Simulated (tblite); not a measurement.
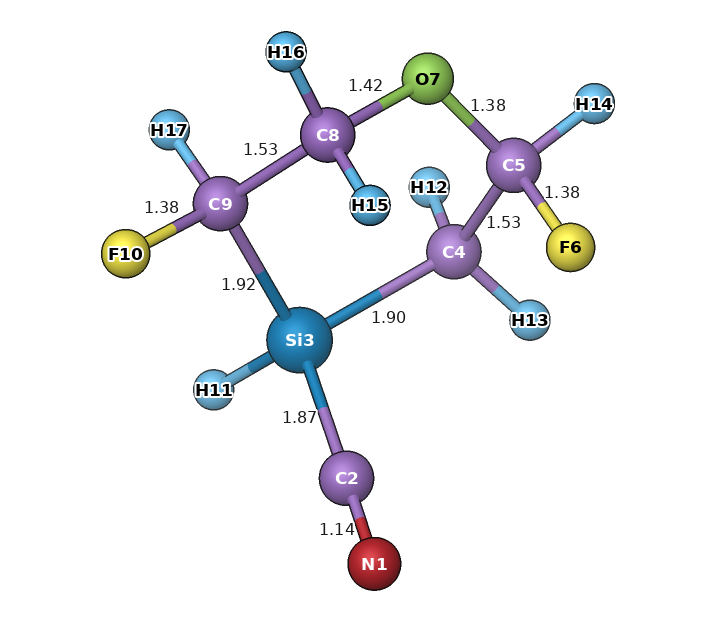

Bond lengths are marked in Å; every bond is drawn as one stick. The geometry was computed by an optimisation with GFN2-xTB. A GFN2-xTB frequency run at this geometry shows a minimum.

**Assign a bond order to each marked bond.**

N1–C2 triple; C2–Si3 single; Si3–C4 single; Si3–C9 single; C4–C5 single; C5–F6 single; C5–O7 single; O7–C8 single; C8–C9 single; C9–F10 single.

**Write the SMILES.**

N#C[Si@@H]1C[C@H](F)OC[C@@H]1F

Run time: the GFN2-xTB harmonic vibrations run behind this (17 atoms in its input) took 1.2 s of wall time on one thread of Arm Neoverse N1, with a peak memory of 0.18 GiB. The host was shared, so the time is rough.
